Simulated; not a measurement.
# A vibronic line shape

A model of a colour centre with displaced harmonic modes; the modes are chosen for illustration and stand for no material. The left panel shows two vibrations and how strongly an electronic transition excites each, the right one the spectrum that follows at 77 K. The transition without any vibration lies at 3.761 eV (dashed).

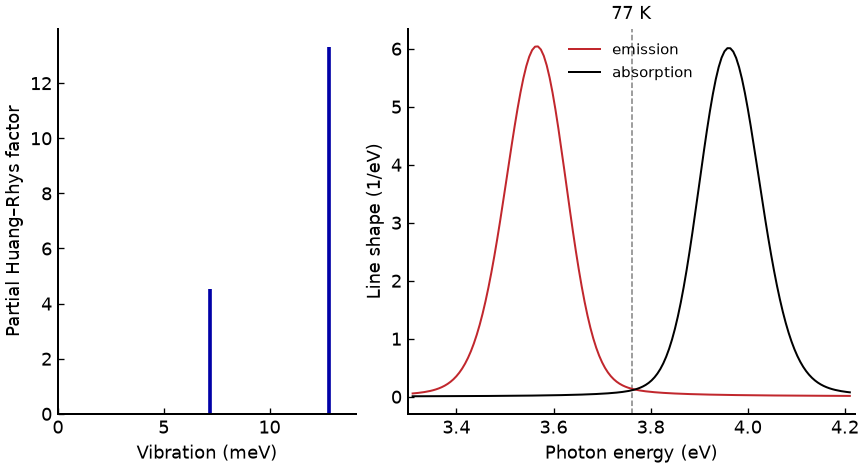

The Huang–Rhys factors add up to 17.83, the mean number of quanta that the transition leaves behind at low temperature. The mode at 12.8 meV carries the largest part of the relaxation energy, which is 0.20 eV in all. At absolute zero the zero-phonon line has a share exp(−17.83) = 1.8 × 10⁻⁸ of the line shape, before the factor of the photon energy that emission and absorption add, so the spectrum is all sideband. Emission peaks at 3.568 eV and absorption at 3.958 eV, on either side of the zero-phonon line.

Values given without a source come from calculations.

The run (sum-sidebands (post-processing)) took 0.19 s on 1 thread of Arm Neoverse N1, shared host.
